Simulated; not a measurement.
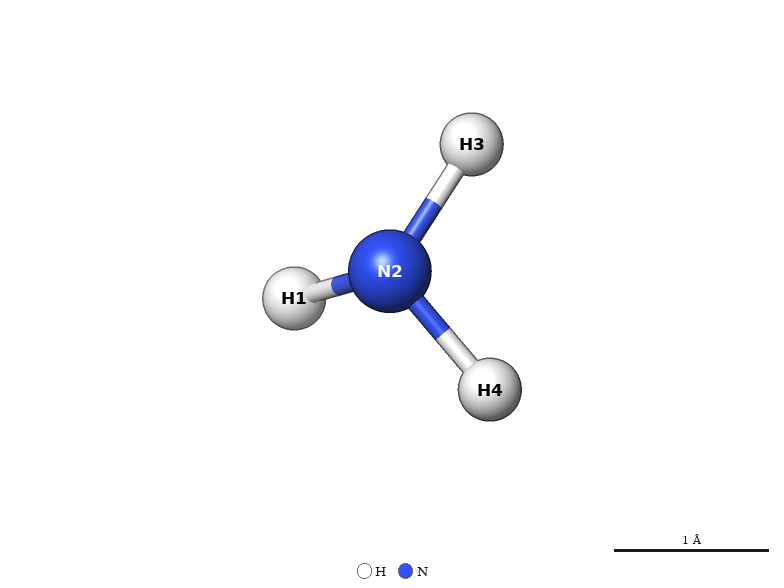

The view is orthographic, and the bar gives the scale. The computed structure is the end point of a PBE0-D4/def2-TZVP optimisation.

Write Cartesian coordinates in Å in the frame of the picture: x to the right, y up, z towards the viewer, origin at the mean of the atomic positions.

```xyz
4
NH3
H   -0.77  -0.15  -0.53
N   -0.14   0.03   0.24
H    0.39   0.86   0.01
H    0.51  -0.74   0.28
```

Cost: the PBE0-D4/def2-TZVP relaxation behind this (4 atoms in its input) needed 0.5 s of wall time on 8 threads of Arm Neoverse V2. The host was shared with other jobs. The program was a development build.
